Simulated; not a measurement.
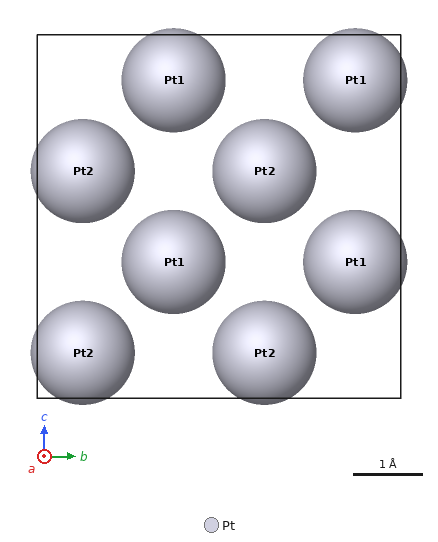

Fig. 1: The starting structure (spheres-only view of the cell 4 times as large as that of the calculation, set on its symmetry axes, along the a axis; atoms are numbered from 1 in the order of the input). An atom can appear more than once, as a periodic image.

## Pt: geometry relaxation (part 1 of 2)

System: Pt (2 atoms in the cell).
Method: DFT, LDA, plane waves, PAW, no spin polarisation.

The structure was built on a prototype by a generator; it need not be a known phase. Figures and captions count atoms from 1; the log counts them from 0 in places.

**Input file**
```yaml
crystal:
  lattice:
    - [0.0, 2.6430576564, 2.6430576564]
    - [2.6430576564, 0.0, 2.6430576564]
    - [2.6430576564, 2.6430576564, 0.0]
  atoms:
    - { symbol: Pt, position: [-0.125, -0.125, -0.125] }
    - { symbol: Pt, position: [0.125, 0.125, 0.125] }
kpoints:
  mp_grid: { grid: [12, 12, 12] }
scf:
  occupations: { method: fermi_dirac, width: 0.1 }
  eigensolver: { kind: davidson }
  initial_density: { chi_scale: 0.0 }
  lower_state_search: "off"
hamiltonian:
  xc: lda
  pseudopotentials: { kind: paw }
output:
  forces: true
  stress: true
relax:
  f_tol: 0.005
  max_steps: 40
  cell: {}
basis:
  precision: f64
```

Hardware: 1 thread of Arm Neoverse V1, 112 GiB of memory available, shared host.

Launch command:
```bash
dft run input.yaml --threads 1 --pin off --max-ram 2048MiB --backend cpu --events-out ev --progress --plain --runs-dir out
```

**Log**
```
Engine: dft, aarch64-unknown-linux-gnu
Pseudopotentials: kind: paw
Pseudopotential: Pt, paw, valence charge 18, recommended cutoff 420 eV (normal), Pt.paw
Functional definition: SPW92
  exchange = slater_x
  correlation = pw_c
Crystal: 2 atoms, lattice volume = 36.928 Å³
Basis set: ecut = 420 eV, 725 PW (Γ)
Bands: 22, of which v1, the nominal top of the filled ones, is band 18 counted from 1 (17 counted from 0)
Symmetry: 48 space group operations
Space group: Fd-3m (ITA 227), of the structure as read, at distance tolerance 3.3e-5 Å
k-points: 72 of 1728
Non-local potential: Pt, projectors of the file, l = 0: 3, l = 1: 2, l = 2: 2, l = 3: 1
PAW form: soft (Blöchl's): semilocal exchange-correlation on the pseudo side does not see the compensation charge
PAW frozen core: Pt, regenerated for the run's functional, and the local potential with it (the file was generated under x = pbe(κ = 0.804, μ = 0.2195149727645171), c = pbe(β = 0.06672455060314922))
PAW one-centre angular grid: Pt, 590 points (default); XC on 64 Gauss nodes
Initial density: superposition of atomic densities (chi_scale 0, normalization cell)
Initial wavefunctions: pseudopotential atomic-orbital guess
Functional: x = slater, c = lda
SCF iter   1: F=—  HF=-24487.121045 eV  |F-HF|=—  |Δ(HF+E_count)|=         —  Δρ=8.61e-2  dr2=2.42e0  ethr=1.00e-1  ⟨swp⟩=5.6  Hψ=4448  notcnv=0
preconditioner: auto → Kerker (q_TF=auto, 2.717 Å⁻¹)  [metal: Δε(μ)=0.024 eV  Ē_g=8.590 eV  σ=0.100 eV  W_gap=0.06  n_scr=14 (ndim 8)  ℏωp=27.3 eV  f_vac=0.008  D(μ)=2.56/eV (n_scr^D=26)]
SCF iter   2: F=—  HF=-24486.497492 eV  |F-HF|=—  |Δ(HF+E_count)|=   6.24e-1  Δρ=3.73e-2  dr2=3.91e-1  ethr=6.73e-3  ⟨swp⟩=3.1  Hψ=3415  notcnv=0  defer=2
iter 3 solved again at ethr=3.50e-5 eV; its pass at ethr=1.09e-3 eV (dr2=1.26e-2 eV) is discarded
SCF iter   3: F=—  HF=-24486.400171 eV  |F-HF|=—  |Δ(HF+E_count)|=   9.73e-2  Δρ=8.72e-3  dr2=1.29e-2  ethr=3.50e-5  ⟨swp⟩=2.3  Hψ=7095  notcnv=0  defer=2
SCF iter   4: F=—  HF=-24486.399978 eV  |F-HF|=—  |Δ(HF+E_count)|=   1.93e-4  Δρ=1.36e-3  dr2=1.04e-3  ethr=3.50e-5  ⟨swp⟩=2.1  Hψ=2969  notcnv=0
SCF iter   5: F=—  HF=-24486.399836 eV  |F-HF|=—  |Δ(HF+E_count)|=   1.42e-4  Δρ=4.98e-4  dr2=7.72e-5  ethr=2.88e-6  ⟨swp⟩=3.0  Hψ=3505  notcnv=0
SCF iter   6: F=—  HF=-24486.399832 eV  |F-HF|=—  |Δ(HF+E_count)|=   4.20e-6  Δρ=1.22e-4  dr2=4.18e-6  ethr=2.15e-7  ⟨swp⟩=2.9  Hψ=3090  notcnv=0
SCF iter   7: F=-24486.399832 eV  HF=-24486.399832 eV  |F-HF|=3.28e-8  |Δ(HF+E_count)|=   1.35e-7  Δρ=1.58e-5  dr2=5.38e-8  ethr=1.16e-8  ⟨swp⟩=3.0  Hψ=3344  notcnv=0
SCF 1 converged in 7 iterations: F = -24486.399832 eV  dr2 = 5.38e-8
  Residual-converged pass: ⟨swp⟩=4.0  Hψ=4497  notcnv=0  max |occ|·‖R‖ = 6.5e-6 eV (tolerance 6.7e-6 eV)  dr2=5.36e-8  dr2_onsite=3.75e-10  max |Δocc| = 3.1e-9
  greatest PAW one-centre occupation: 1.000 electrons in one spin orbital (limit 2), on the Pt atom at site 1 (counted from 0), in its partial waves of l = 0
relax step   1: F+E_penalty+E_count = -24486.39983186 eV  Δ(F+E_penalty+E_count) = +0.000e0 eV  max|allowed force component| = 3.701e-17 eV/Å  Δτ_max = 0.0000 Å  P = +48.817 GPa  Ω = 36.928 Å³  (7 SCF iters, dr2 threshold 1.00e-7 eV, accepted)
Crystal: 2 atoms, lattice volume = 42.596 Å³
Basis set: ecut = 420 eV, 869 PW (Γ)
Initial density: handed on by an earlier stage of this run
Initial wavefunctions: those handed on with the density
iter 1 solved again at ethr=7.69e-5 eV; its pass at ethr=1.00e-1 eV (dr2=2.77e-2 eV) is discarded
SCF iter   1: F=—  HF=-24487.347430 eV  |F-HF|=—  |Δ(HF+E_count)|=         —  Δρ=1.05e-2  dr2=2.70e-2  ethr=7.69e-5  ⟨swp⟩=4.4  Hψ=8637  notcnv=0
preconditioner: auto → LDOS  [metal: Δε(μ)=0.013 eV  Ē_g=7.665 eV  σ=0.100 eV  W_gap=0.03  n_scr=14 (ndim 8)  ℏωp=25.4 eV  f_vac=0.023  D(μ)=4.13/eV (n_scr^D=58)  β→1.0]
iter 2 solved again at ethr=5.70e-7 eV; its pass at ethr=7.50e-5 eV (dr2=2.05e-4 eV) is discarded
SCF iter   2: F=—  HF=-24487.340919 eV  |F-HF|=—  |Δ(HF+E_count)|=   6.51e-3  Δρ=1.33e-3  dr2=2.28e-4  ethr=5.70e-7  ⟨swp⟩=3.1  Hψ=6676  notcnv=0
SCF iter   3: F=—  HF=-24487.340974 eV  |F-HF|=—  |Δ(HF+E_count)|=   5.50e-5  Δρ=3.18e-4  dr2=5.04e-5  ethr=5.70e-7  ⟨swp⟩=3.0  Hψ=3630  notcnv=0
SCF iter   4: F=—  HF=-24487.340960 eV  |F-HF|=—  |Δ(HF+E_count)|=   1.38e-5  Δρ=1.32e-4  dr2=2.54e-6  ethr=1.40e-7  ⟨swp⟩=3.0  Hψ=3715  notcnv=0
SCF iter   5: F=—  HF=-24487.340959 eV  |F-HF|=—  |Δ(HF+E_count)|=   1.03e-6  Δρ=4.70e-5  dr2=3.07e-7  ethr=7.05e-9  ⟨swp⟩=2.0  Hψ=2957  notcnv=0  defer=1
SCF iter   6: F=-24487.340959 eV  HF=-24487.340959 eV  |F-HF|=3.58e-9  |Δ(HF+E_count)|=   1.07e-7  Δρ=8.11e-6  dr2=9.05e-9  ethr=8.53e-10  ⟨swp⟩=3.0  Hψ=3437  notcnv=0
SCF 2 converged in 6 iterations: F = -24487.340959 eV  dr2 = 9.05e-9
  Residual-converged pass: ⟨swp⟩=3.0  Hψ=3422  notcnv=0  max |occ|·‖R‖ = 9.1e-6 eV (tolerance 9.4e-6 eV)  dr2=9.63e-9  dr2_onsite=1.74e-9  max |Δocc| = 1.8e-9
relax step   2: F+E_penalty+E_count = -24487.34095916 eV  Δ(F+E_penalty+E_count) = -9.411e-1 eV  max|allowed force component| = 1.018e-16 eV/Å  Δτ_max = 0.0000 Å  P = +9.497 GPa  Ω = 42.596 Å³  energy of the carried Pulay correction = -1.603e-3 eV  (6 SCF iters, dr2 threshold 2.00e-7 eV, accepted)
Crystal: 2 atoms, lattice volume = 44.233 Å³
Basis set: ecut = 420 eV, 893 PW (Γ)
iter 1 solved again at ethr=3.41e-6 eV; its pass at ethr=1.00e-1 eV (dr2=1.23e-3 eV) is discarded
SCF iter   1: F=—  HF=-24487.402475 eV  |F-HF|=—  |Δ(HF+E_count)|=         —  Δρ=3.01e-3  dr2=3.10e-3  ethr=3.41e-6  ⟨swp⟩=5.9  Hψ=9746  notcnv=0
eigensolver tolerance schedule calibrated: the retry pair's looser diagonalisation under-reported the residual by θ = 0.60 (0.14/decade); ethr = c·dr2/N_el runs at the constant in force after the calibration composes with the one it found (an armed cap, an earlier calibration), c = 5.5e-2
preconditioner: auto → LDOS  [metal: Δε(μ)=0.019 eV  Ē_g=7.370 eV  σ=0.100 eV  W_gap=0.05  n_scr=14 (ndim 8)  ℏωp=25.0 eV  f_vac=0.036  D(μ)=4.36/eV (n_scr^D=58)  β→1.0]
SCF iter   2: F=—  HF=-24487.401688 eV  |F-HF|=—  |Δ(HF+E_count)|=   7.87e-4  Δρ=8.12e-4  dr2=1.96e-4  ethr=3.41e-6  ⟨swp⟩=3.0  Hψ=3749  notcnv=0
SCF iter   3: F=—  HF=-24487.401660 eV  |F-HF|=—  |Δ(HF+E_count)|=   2.83e-5  Δρ=3.43e-4  dr2=5.18e-5  ethr=2.98e-7  ⟨swp⟩=3.1  Hψ=4260  notcnv=0
SCF iter   4: F=—  HF=-24487.401645 eV  |F-HF|=—  |Δ(HF+E_count)|=   1.44e-5  Δρ=1.12e-4  dr2=5.80e-6  ethr=7.88e-8  ⟨swp⟩=3.0  Hψ=3660  notcnv=0
iter 5 solved again at ethr=2.73e-10 eV; its pass at ethr=8.83e-9 eV (dr2=1.80e-7 eV) is discarded
SCF iter   5: F=-24487.401644 eV  HF=-24487.401644 eV  |F-HF|=1.59e-7  |Δ(HF+E_count)|=   1.65e-6  Δρ=1.94e-5  dr2=1.83e-7  ethr=2.73e-10  ⟨swp⟩=2.0  Hψ=6697  notcnv=0
SCF 3 converged in 5 iterations: F = -24487.401644 eV  dr2 = 1.83e-7
  Residual-converged pass: ⟨swp⟩=2.1  Hψ=2890  notcnv=0  max |occ|·‖R‖ = 8.6e-6 eV (tolerance 9.4e-6 eV)  dr2=1.82e-7  dr2_onsite=1.17e-8  max |Δocc| = 1.6e-10
relax step   3: F+E_penalty+E_count = -24487.40164367 eV  Δ(F+E_penalty+E_count) = -6.068e-2 eV  max|allowed force component| = 3.516e-16 eV/Å  Δτ_max = 0.0000 Å  P = +2.703 GPa  Ω = 44.233 Å³  energy of the carried Pulay correction = -2.025e-3 eV  (5 SCF iters, dr2 threshold 2.00e-7 eV, accepted)
Crystal: 2 atoms, lattice volume = 45.040 Å³
iter 1 solved again at ethr=6.53e-7 eV; its pass at ethr=1.00e-1 eV (dr2=2.35e-4 eV) is discarded
SCF iter   1: F=—  HF=-24487.407978 eV  |F-HF|=—  |Δ(HF+E_count)|=         —  Δρ=1.49e-3  dr2=8.32e-4  ethr=6.53e-7  ⟨swp⟩=5.4  Hψ=9756  notcnv=0
eigensolver tolerance schedule calibrated: the retry pair's looser diagonalisation under-reported the residual by θ = 0.72 (0.14/decade); ethr = c·dr2/N_el runs at the constant in force after the calibration composes with the one it found (an armed cap, an earlier calibration), c = 5.2e-2
preconditioner: auto → LDOS  [metal: Δε(μ)=0.021 eV  Ē_g=7.239 eV  σ=0.100 eV  W_gap=0.05  n_scr=14 (ndim 8)  ℏωp=24.7 eV  f_vac=0.044  D(μ)=4.48/eV (n_scr^D=58)  β→1.0]
SCF iter   2: F=—  HF=-24487.407767 eV  |F-HF|=—  |Δ(HF+E_count)|=   2.11e-4  Δρ=4.59e-4  dr2=6.63e-5  ethr=6.53e-7  ⟨swp⟩=3.0  Hψ=3750  notcnv=0
SCF iter   3: F=—  HF=-24487.407755 eV  |F-HF|=—  |Δ(HF+E_count)|=   1.20e-5  Δρ=1.75e-4  dr2=1.41e-5  ethr=9.61e-8  ⟨swp⟩=3.2  Hψ=4274  notcnv=0
SCF iter   4: F=—  HF=-24487.407751 eV  |F-HF|=—  |Δ(HF+E_count)|=   3.94e-6  Δρ=5.07e-5  dr2=1.28e-6  ethr=2.05e-8  ⟨swp⟩=3.0  Hψ=3688  notcnv=0
iter 5 solved again at ethr=4.39e-11 eV; its pass at ethr=1.86e-9 eV (dr2=3.03e-8 eV) is discarded
SCF iter   5: F=-24487.407751 eV  HF=-24487.407751 eV  |F-HF|=2.66e-8  |Δ(HF+E_count)|=   3.60e-7  Δρ=7.65e-6  dr2=3.09e-8  ethr=4.39e-11  ⟨swp⟩=2.0  Hψ=6702  notcnv=0
SCF 4 converged in 5 iterations: F = -24487.407751 eV  dr2 = 3.09e-8
  Residual-converged pass: ⟨swp⟩=2.0  Hψ=2361  notcnv=0  max |occ|·‖R‖ = 9.4e-6 eV (tolerance 9.4e-6 eV)  dr2=3.08e-8  dr2_onsite=1.85e-9  max |Δocc| = 2.6e-11
relax step   4: F+E_penalty+E_count = -24487.40775055 eV  Δ(F+E_penalty+E_count) = -6.107e-3 eV  max|allowed force component| = 2.405e-16 eV/Å  Δτ_max = 0.0000 Å  P = -0.148 GPa  Ω = 45.040 Å³  energy of the carried Pulay correction = -2.227e-3 eV  (5 SCF iters, dr2 threshold 2.00e-7 eV, accepted)
Crystal: 2 atoms, lattice volume = 44.996 Å³
iter 1 solved again at ethr=1.06e-6 eV; its pass at ethr=1.00e-1 eV (dr2=3.80e-4 eV) is discarded
SCF iter   1: F=—  HF=-24487.407782 eV  |F-HF|=—  |Δ(HF+E_count)|=         —  Δρ=7.59e-5  dr2=1.96e-6  ethr=1.06e-6  ⟨swp⟩=3.5  Hψ=6378  notcnv=0
preconditioner: auto → LDOS  [metal: Δε(μ)=0.021 eV  Ē_g=7.240 eV  σ=0.100 eV  W_gap=0.05  n_scr=14 (ndim 8)  ℏωp=24.8 eV  f_vac=0.044  D(μ)=4.47/eV (n_scr^D=58)  β→1.0]
iter 2 solved again at ethr=3.06e-10 eV; its pass at ethr=5.43e-9 eV (dr2=1.10e-7 eV) is discarded
SCF iter   2: F=—  HF=-24487.407782 eV  |F-HF|=—  |Δ(HF+E_count)|=   4.35e-7  Δρ=1.98e-5  dr2=1.12e-7  ethr=3.06e-10  ⟨swp⟩=2.0  Hψ=6697  notcnv=0
SCF iter   3: F=-24487.407782 eV  HF=-24487.407782 eV  |F-HF|=2.85e-8  |Δ(HF+E_count)|=   1.22e-8  Δρ=8.57e-6  dr2=3.23e-8  ethr=3.06e-10  ⟨swp⟩=3.0  Hψ=4086  notcnv=0
SCF 5 converged in 3 iterations: F = -24487.407782 eV  dr2 = 3.23e-8
  Residual-converged pass: ⟨swp⟩=3.0  Hψ=3099  notcnv=0  max |occ|·‖R‖ = 4.9e-6 eV (tolerance 4.9e-6 eV)  dr2=3.23e-8  dr2_onsite=2.90e-9  max |Δocc| = 8.1e-12
relax step   5: F+E_penalty+E_count = -24487.40778172 eV  Δ(F+E_penalty+E_count) = -3.117e-5 eV  max|allowed force component| = 2.683e-16 eV/Å  Δτ_max = 0.0000 Å  P = -0.001 GPa  Ω = 44.996 Å³  energy of the carried Pulay correction = -2.216e-3 eV  (3 SCF iters, dr2 threshold 5.49e-8 eV, accepted)
Initial wavefunctions: pseudopotential atomic-orbital guess (no wavefunctions were taken with the density)
iter 1 solved again at ethr=1.43e-6 eV; its pass at ethr=1.00e-1 eV (dr2=5.13e-4 eV) is discarded
SCF iter   1: F=—  HF=-24487.412171 eV  |F-HF|=—  |Δ(HF+E_count)|=         —  Δρ=5.64e-4  dr2=8.61e-6  ethr=1.43e-6  ⟨swp⟩=8.5  Hψ=11967  notcnv=0
SCF iter   2: F=—  HF=-24487.412261 eV  |F-HF|=—  |Δ(HF+E_count)|=   9.10e-5  Δρ=6.38e-5  dr2=1.37e-6  ethr=2.39e-8  ⟨swp⟩=3.1  Hψ=4292  notcnv=0
SCF iter   3: F=—  HF=-24487.412261 eV  |F-HF|=—  |Δ(HF+E_count)|=   4.25e-7  Δρ=2.35e-5  dr2=1.93e-7  ethr=3.80e-9  ⟨swp⟩=3.0  Hψ=4212  notcnv=0
iter 4 solved again at ethr=2.40e-11 eV; its pass at ethr=5.36e-10 eV (dr2=8.66e-9 eV) is discarded
SCF iter   4: F=—  HF=-24487.412261 eV  |F-HF|=—  |Δ(HF+E_count)|=   3.97e-8  Δρ=5.03e-6  dr2=8.55e-9  ethr=2.40e-11  ⟨swp⟩=2.2  Hψ=6434  notcnv=0
SCF iter   5: F=—  HF=-24487.412261 eV  |F-HF|=—  |Δ(HF+E_count)|=   1.88e-9  Δρ=4.55e-7  dr2=6.58e-11  ethr=2.37e-11  ⟨swp⟩=3.0  Hψ=3689  notcnv=0
SCF iter   6: F=-24487.412261 eV  HF=-24487.412261 eV  |F-HF|=1.46e-11  |Δ(HF+E_count)|=  2.18e-11  Δρ=5.30e-8  dr2=9.50e-13  ethr=1.00e-12  ⟨swp⟩=2.1  Hψ=2959  notcnv=0
SCF 6 converged in 6 iterations: F = -24487.412261 eV  dr2 = 9.50e-13
  Residual-converged pass: ⟨swp⟩=4.4  Hψ=5578  notcnv=0  max |occ|·‖R‖ = 1.0e-8 eV (tolerance 1.0e-8 eV)  dr2=4.30e-13  dr2_onsite=2.59e-14  max |Δocc| = 8.9e-12
```

Time and hardware: the run behind this (2 atoms in its input) took 26 s on one thread of Arm Neoverse V1. The machine was shared, so the time is rough. The program was a development build.
